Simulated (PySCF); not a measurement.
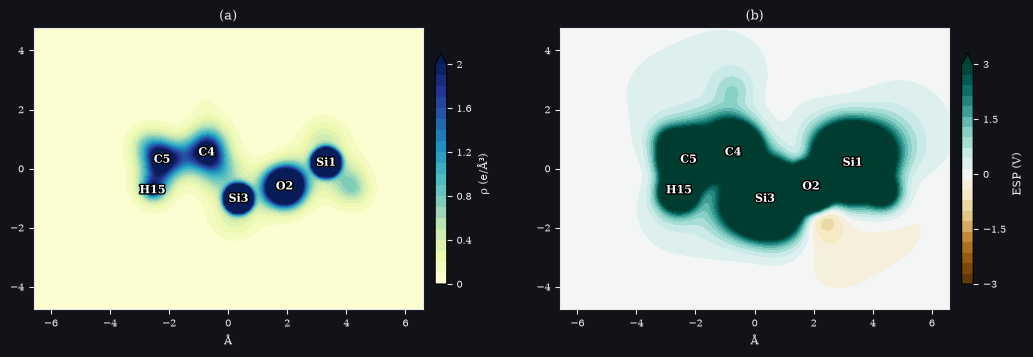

*C$_{4}$H$_{12}$OSi$_{2}$ (SMILES [SiH3]O[SiH2]C1CCC1). (a) electron density; (b) molecular electrostatic potential on the plane of atoms Si1, O2 and Si3.*

Geometry: GFN2-xTB.

The calculation used PySCF 2.14.0, PBE0/pcSseg-1, SCF density, gas phase, non-relativistic.

```xyz
19

Si   -3.2998    0.1635    0.4375
O    -2.0613   -0.7363   -0.0847
Si   -0.6190   -1.2462   -0.6183
C     0.5216    0.2401   -0.9134
C     1.9845   -0.1301   -1.2240
C     2.3750    0.2883    0.1986
C     1.0031    0.9523    0.3686
H    -2.7774    1.1556    1.3771
H    -4.2073   -0.7824    1.0815
H    -3.8947    0.8053   -0.7337
H    -0.1026   -2.1189    0.4369
H    -0.8786   -1.9647   -1.8667
H     0.0797    0.9198   -1.6462
H     2.4318    0.5051   -1.9875
H     2.1728   -1.1708   -1.4834
H     3.2399    0.9442    0.2851
H     2.5121   -0.5640    0.8612
H     0.4674    0.7126    1.2861
H     1.0431    2.0360    0.2634
```

> Interpret the plot.

Atoms in the plane: Si, O, C and H.
C–C (1.54 Å): ρ is about 1.6 e/Å³ halfway.
Si–O (1.62 Å): the density is about 1.1 e/Å³ at the midpoint.
C–Si (1.90 Å): ρ at the midpoint is about 0.95 e/Å³.
C–H (1.09 Å): ρ is about 2 e/Å³ halfway.
Outside the dense part of the molecule the potential is most negative (−0.9 V) near O2.

Timing: the PBE0/pcSseg-1 NMR shielding run behind this (19 atoms in its input) took 37 s on one thread of Arm Neoverse V1, with a peak memory of 1 GiB. The host was shared with other jobs.
